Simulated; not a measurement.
## Lattice dynamics of TiO2 monolayer (2H)

Wanted: vibrations and spectra of TiO2 monolayer (2H); the cell is already relaxed. After the zone centre comes a 6×6×1 q mesh on a 12×12×1 k mesh.

Method: DFT PBE, scalar-relativistic, plane waves, PAW.

**1. The structure**

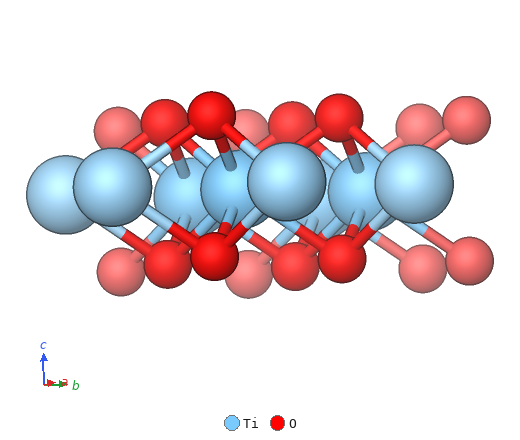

The starting structure, seen slightly off an axis (titanium blue, oxygen red). 2×2×1 cells are drawn. Some periodic images of atoms are drawn too.

The cell holds 3 atoms: 1 Ti and 2 O. Cell: a = 2.882 Å, b = 2.882 Å, c = 28.700 Å, α = 90.0°, β = 90.0°, γ = 120.0°. Vacuum lies along c.

**2. Linear response at the zone centre**

The cell comes from relaxations at this level that are not shown. The zone centre comes first: it holds the modes that light can see, as far as symmetry allows. The response to a homogeneous field gives the Born charges and the dielectric tensor, and its change with displacement the Raman tensors.

File input.yaml:

```yaml
crystal:
  lattice:
    - [2.8820051933, 0.0, 0.0]
    - [-1.4410025967, 2.4958897113, 0.0]
    - [0.0, 0.0, 28.7]
  atoms:
    - { symbol: Ti, position: [0.3333333333, 0.6666666667, 0.3484320557] }
    - { symbol: O, position: [0.6666666667, 0.3333333333, 0.3876845417] }
    - { symbol: O, position: [0.6666666667, 0.3333333333, 0.3091795698] }
  periodic: [true, true, false]
kpoints:
  mp_grid: { grid: [12, 12, 1] }
hamiltonian:
  xc: pbe
scf:
  occupations: { method: fixed }
output:
  eigenvalues: true
phonons:
  method: dfpt
  dielectric: true
  raman: true
```

Started as:

```console
dft run input.yaml --threads 8 --pin off --max-ram 14336MiB --backend cpu --events-out ev --progress --plain --runs-dir out
```

The runs that follow: response at finite wavevector; isotope substitution, element O, natural mass 15.999 amu; isotope substitution, element Ti, natural mass 47.867 amu. Settings of the main run: cutoff 420 eV, 12×12×1 k-mesh, 6×6×1 q-mesh, fixed occupations.

Q: Predict the highest optical mode at the zone centre, lowest optical zone-centre mode, lowest mode on the q mesh and highest frequency on the path or at a solved wavevector.

Modes are clearly imaginary (beyond 10i cm⁻¹) at 7 of the 7 irreducible wavevectors, most at Γ (300.6i cm⁻¹), so this structure is not a minimum of the energy. Without the field, the optical modes at Γ span -301 to 718 cm⁻¹ (negative means imaginary). The highest mode in this list at Γ, 717.8 cm⁻¹, is mostly motion of O (100 % of the kinetic energy).

| Quantity | Value |
| --- | --- |
| gap on the k-mesh | 1.22 eV |
| highest optical mode at the zone centre (no LO-TO term) | 718 cm⁻¹ |
| lowest optical zone-centre mode | -301 cm⁻¹ |
| largest Born charge (third of the trace) | 3.48 e |
| lowest mode on the q mesh (acoustic modes at Γ apart) | -301 cm⁻¹ |
| highest frequency on the path or at a solved wavevector | 718 cm⁻¹ |
| imaginary modes on the 6×6×1 q mesh | yes |

Among the real modes, the strongest infrared line is at 404 cm⁻¹. Averaged over orientations, the strongest Raman line at 532 nm and 300 K is at 404 cm⁻¹. The tensors are the static, non-resonant ones, while 532 nm light (2.33 eV) lies above the computed gap. In a sheet or slab the interpolated bending branch near Γ is rough, since the rotational sum rule isn't imposed. Dielectric tensors refer to the cell with its vacuum. The starting cell was built on a prototype and not taken from a measurement. These are harmonic frequencies at zero temperature: anharmonic shifts, linewidths and thermal expansion are left out.

Wall times in the study that this comes from, which may hold more runs than are used here (PBE, TiO2, 3 atoms, k-mesh 12×12×1, cutoff 420 eV), all on 8 threads of Arm Neoverse V1, shared host:

| run | q-mesh | wall time |
| --- | --- | --- |
| DFPT phonons and Raman tensors | – | 83 s |
| DFPT phonons | 6×6×1 | 3.5 min |

[Logs are printed without paths, hosts, clocks, repeated set-up lines and the standing remarks that a program may print on its own settings, such as how far it seeks lower states.]

[Hosts, paths, dates, database ids (printed as entryN), source tags and the programs' standing remarks are cut or masked in the printed files.]
